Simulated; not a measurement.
# Single-point calculation of YPd2Si2

- system: YPd2Si2 (I4/mmm, 5 atoms in the cell)
- method: DFT PBE, scalar-relativistic, plane waves, PAW, no spin polarisation

Figures and captions count atoms from 1; the log counts them from 0 in places.

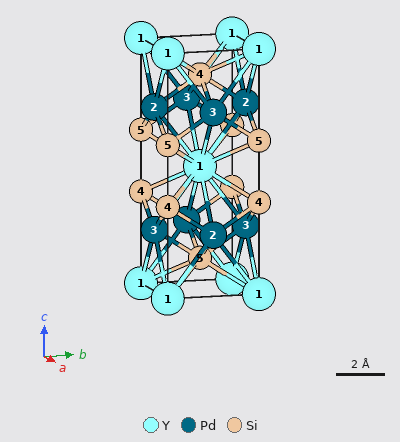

*The structure as given in the input (ball-and-stick view of the cell 2 times as large as that of the calculation, set on its symmetry axes, seen slightly off an axis; atoms are numbered from 1 in the order of the input). An atom can appear more than once, as a periodic image.*

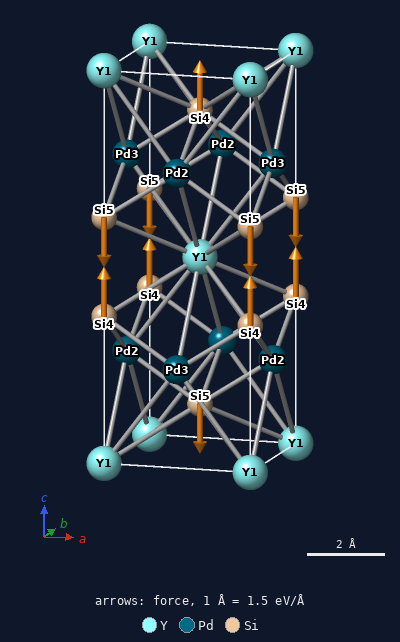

*Forces on the atoms as orange arrows (ball-and-stick view of the cell 2 times as large as that of the calculation, set on its symmetry axes, seen slightly off an axis; atoms are numbered from 1 in the order of the input).*

The largest act on Si4, Si5 (2.01 eV/Å). The geometry is not a stationary point of this energy.

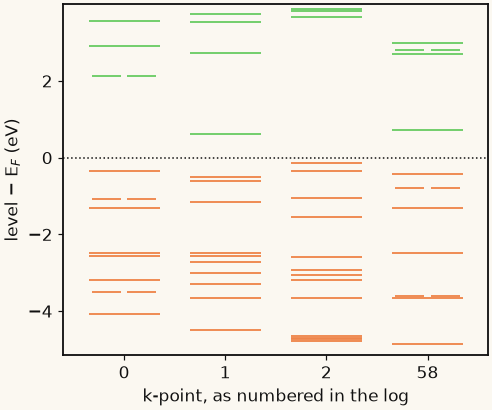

*Kohn–Sham levels near the Fermi level (dotted) at the few k-points that the log prints; levels within 0.02 eV of each other stand side by side.*

The system is metallic on the full mesh.

These pictures come from the run below.

**Input file**
```yaml
crystal:
  lattice:
    - [-1.9994590535, 1.9994590535, 5.236207125]
    - [1.9994590535, -1.9994590535, 5.236207125]
    - [1.9994590535, 1.9994590535, -5.236207125]
  atoms:
    - { symbol: "Y", position: [0.0, 0.0, 0.0] }
    - { symbol: Pd, position: [0.75, 0.25, 0.5] }
    - { symbol: Pd, position: [0.25, 0.75, 0.5] }
    - { symbol: Si, position: [0.374, 0.374, 0.0] }
    - { symbol: Si, position: [0.626, 0.626, 0.0] }
basis:
  ecutwfc: 420
  ecutrho_ratio: 4
kpoints:
  mp_grid: { grid: [8, 8, 8] }
hamiltonian:
  xc: pbe
scf:
  occupations: { method: gaussian, width: 0.05 }
output:
  forces: true
  stress: true
  eigenvalues: true
```

Launched with:
```bash
dft run input.yaml --threads 4 --pin off --max-ram 8192MiB --backend cpu --events-out ev --progress --plain --runs-dir out
```

**The program's output**
```
basis.fft_grid_basis auto: the FFT boxes are laid along the combinations [[1, 0, 1], [0, 1, 1], [0, 0, 1]] of the cell's own vectors, 3.999, 3.999 and 5.951 Å long. The dense box has 27×27×40 points. Along the cell's own vectors, as sized, it would have 40×40×40, 2.19 times as many. Of the 16 symmetry operations that the crystal satisfies within crystal.symmetry.tolerance (time reversal apart; of a slab, those that keep its plane) the dense box along the cell's own vectors carries 16, and the one as laid loses 12 of those. basis.fft_grid_basis: typed keeps the cell's own vectors: state it where this run's energies or levels are differenced outside the engine with another run's, or held beside a run that keeps those vectors.
Engine: dft, aarch64-unknown-linux-gnu
Pseudopotentials: kind: paw
Pseudopotential: Y, paw, valence charge 11, recommended cutoff 420 eV (normal), Y.paw
Pseudopotential: Pd, paw, valence charge 18, recommended cutoff 420 eV (normal), Pd.paw
Pseudopotential: Si, paw, valence charge 4, recommended cutoff 420 eV (normal), Si.paw
Functional definition: PBE
  parameter kappa = 0.804
  parameter beta = 0.06672455060314922
  exchange = pbe_x(kappa = kappa, mu = beta*pi^2/3)
  correlation = pbe_c(beta = beta)
Crystal: 5 atoms, lattice volume = 83.734 Å³
Basis set: ecut = 420 eV, 1637 PW (Γ), FFT grids on a1+a3, a2+a3, a3, exchange–correlation on 54×54×80 points (8 copies of the dense FFT grid, shifted against one another)
Bands: 33, of which v1, the nominal top of the filled ones, is band 28 counted from 1 (27 counted from 0)
Symmetry: 16 space group operations
Space group: I4/mmm (ITA 139), of the structure as read, at distance tolerance 4.4e-5 Å
k-points: 59 of 512
Non-local potential: Y, projectors of the file, l = 0: 3, l = 1: 2, l = 2: 2, l = 3: 1
Non-local potential: Pd, projectors of the file, l = 0: 2, l = 1: 2, l = 2: 2, l = 3: 1
Non-local potential: Si, projectors of the file, l = 0: 2, l = 1: 2, l = 2: 2
PAW form: soft (Blöchl's): semilocal exchange-correlation on the pseudo side does not see the compensation charge
PAW one-centre angular grid: Y, 590 points (default); XC on 64 Gauss nodes
PAW one-centre angular grid: Pd, 590 points (default); XC on 64 Gauss nodes
PAW one-centre angular grid: Si, 110 points (default); XC on 64 Gauss nodes
Initial density: superposition of atomic densities (neutral atoms: chi_scale 0, normalization atom), corrected by the library's trained network
Initial wavefunctions: pseudopotential atomic-orbital guess
Functional: x = pbe(κ = 0.804, μ = 0.2195149727645171), c = pbe(β = 0.06672455060314922)
SCF iter   1: F=—  HF=-19070.265655 eV  |F-HF|=—  |Δ(HF+E_count)|=         —  Δρ=2.64e-3  dr2=3.83e-3  ethr=1.77e-3  ⟨swp⟩=5.9  Hψ=7942  notcnv=0
preconditioner: auto → Kerker (q_TF=auto, 2.544 Å⁻¹)  [metal: Δε(μ)=0.017 eV  Ē_g=9.970 eV  σ=0.050 eV  W_gap=0.18  n_scr=32 (ndim 8)  ℏωp=24.7 eV  f_vac=0.000  D(μ)=4.19/eV (n_scr^D=32)]
SCF iter   2: F=—  HF=-19070.265984 eV  |F-HF|=—  |Δ(HF+E_count)|=   3.29e-4  Δρ=1.45e-3  dr2=1.76e-3  ethr=6.96e-6  ⟨swp⟩=2.4  Hψ=3432  notcnv=0
SCF iter   3: F=—  HF=-19070.265951 eV  |F-HF|=—  |Δ(HF+E_count)|=   3.28e-5  Δρ=7.72e-4  dr2=5.56e-4  ethr=3.20e-6  ⟨swp⟩=2.1  Hψ=2513  notcnv=0
SCF iter   4: F=—  HF=-19070.265846 eV  |F-HF|=—  |Δ(HF+E_count)|=   1.05e-4  Δρ=1.74e-4  dr2=2.81e-5  ethr=1.01e-6  ⟨swp⟩=2.0  Hψ=2722  notcnv=0
SCF iter   5: F=—  HF=-19070.265828 eV  |F-HF|=—  |Δ(HF+E_count)|=   1.77e-5  Δρ=4.26e-5  dr2=1.41e-6  ethr=5.10e-8  ⟨swp⟩=2.2  Hψ=2820  notcnv=0
SCF iter   6: F=—  HF=-19070.265828 eV  |F-HF|=—  |Δ(HF+E_count)|=   1.50e-7  Δρ=1.39e-5  dr2=1.90e-7  ethr=2.57e-9  ⟨swp⟩=2.5  Hψ=2925  notcnv=0
SCF iter   7: F=-19070.265828 eV  HF=-19070.265828 eV  |F-HF|=1.08e-9  |Δ(HF+E_count)|=   7.64e-9  Δρ=2.13e-6  dr2=3.30e-9  ethr=1.82e-10  ⟨swp⟩=6.8  Hψ=7063  notcnv=0
SCF 1 converged in 7 iterations: F = -19070.265828 eV  dr2 = 3.30e-9
  greatest PAW one-centre occupation: 0.999 electrons in one spin orbital (limit 2), on the Pd atom at site 2 (counted from 0), in its partial waves of l = 0
SCF converged after 7 iterations
Free energy (F): -19070.265828 eV
Harris-Foulkes:  -19070.265828 eV  (|F-HF|=1.08e-9)
Internal energy: -19070.260577 eV  (E = F + TS)
E sigma→0 (E₀):  -19070.263203 eV
Entropy (-TS):   -0.005251 eV (-1.050 meV/atom)
Fermi energy:    14.702100 eV
--- Per-component energies (eV) ---
  E_band       = -499.397309
  E_kinetic    = 1422.785453
  E_local      = -6210.225262  (includes V_loc(G=0)·N_el)
  E_nonlocal   = 530.900126
  E_hartree    = 2598.954326
  E_xc         = -627.608521
  E_vxc        = -724.781988  (∫ρ·V_xc dr)
  E_paw        = -11350.383771  (= ΣΔE_a)
  E_vpaw       = -715.981538  (= ΣTr[D̂ρ^β])
  E_aug_tail   = 0.000412  (compensation charges beyond the density's cutoff)
  E_ewald      = -5434.683341
  E_smearing   = -0.005251  (= −TS)
  E_closure    = 0.000000  (closes the sum)
  Σ components = -19070.265828   (vs F -19070.265828, Δ=0.00e0)
--- Forces (eV/Å), atoms counted from 1 ---
  atom   1  Y      0.00000000     0.00000000     0.00000000
  atom   2  Pd     0.00000000     0.00000000     0.00000000
  atom   3  Pd     0.00000000    -0.00000000     0.00000000
  atom   4  Si    -0.00000000    -0.00000000     2.00719366
  atom   5  Si     0.00000000    -0.00000000    -2.00719366
  max |Σ_I F_I| component: 1.73e-17 eV/Å
--- Stress (GPa, compression-positive) ---
       11.526275       0.000000       0.000000
        0.000000      11.526275      -0.000000
        0.000000       0.000000      -1.173282
  P = ⅓ Tr σ = 7.2931 GPa (72.931 kbar)
--- Band table (eV; the first three rows and the last of 59) ---
  k-point 0: bands = ["-70.6725", "-70.6466", "-36.4890", "-36.4890", "-36.4086", "-36.3750", "-36.3364", "-36.3364", "-27.7621", "-7.8353", "-7.7189", "-7.7189", "3.8983", "6.4045", "8.1748", "9.1756", "9.2840", "9.2840", "10.6385", "11.2005", "11.2005", "11.5146", "12.1424", "12.2153", "13.3780", "13.6324", "13.6324", "14.3442", "16.8208", "16.8208", "17.5994", "18.2714", "19.1617"]
  k-point 1: bands = ["-70.6706", "-70.6485", "-36.4918", "-36.4647", "-36.4061", "-36.3774", "-36.3618", "-36.3343", "-27.7604", "-7.8314", "-7.7383", "-7.7341", "4.1779", "6.4960", "8.4317", "9.0096", "9.4491", "9.4711", "10.2101", "11.0359", "11.3973", "11.6853", "11.9856", "12.1290", "12.2109", "13.5561", "14.0913", "14.1887", "15.3186", "17.4415", "18.2448", "18.4585", "18.7474"]
  k-point 2: bands = ["-70.6660", "-70.6531", "-36.4987", "-36.4228", "-36.4058", "-36.3999", "-36.3832", "-36.3291", "-27.7563", "-7.8222", "-7.7799", "-7.7708", "4.8556", "6.7004", "8.4930", "9.2066", "9.9291", "9.9707", "9.9991", "10.0539", "11.0560", "11.5251", "11.6350", "11.7764", "12.1239", "13.1504", "13.6574", "14.3478", "14.5633", "18.3682", "18.5318", "18.5747", "18.7901"]
  k-point 58: bands = ["-70.6725", "-70.6466", "-36.4890", "-36.4890", "-36.4088", "-36.3750", "-36.3364", "-36.3364", "-27.7616", "-7.8473", "-7.7178", "-7.7178", "4.9621", "5.0912", "8.1922", "9.1907", "9.2199", "9.2199", "9.8416", "11.0475", "11.0881", "11.0881", "12.2210", "13.3780", "13.9232", "13.9232", "14.2813", "15.4144", "17.3924", "17.4997", "17.4997", "17.7009", "19.0236"]
```

**Key numbers**

| quantity | value |
| --- | --- |
| outcome | converged |
| space group (tolerance 0.01 Å) | I4/mmm (139) |
| electrons treated | 55 |
| free energy | −19070.2658 eV |
| Fermi energy | 14.702 eV |
| gap on the k-point mesh | none (metallic) |
| pressure | 7.29 GPa |
| largest force (length of the vector) | 2.007 eV/Å |
| hardware | 4 threads of Arm Neoverse V2, 24 GiB of memory available, shared host |
| wall time | 1.9 s (CPU time 6.9 s) |
| peak memory | 0.45 GiB |
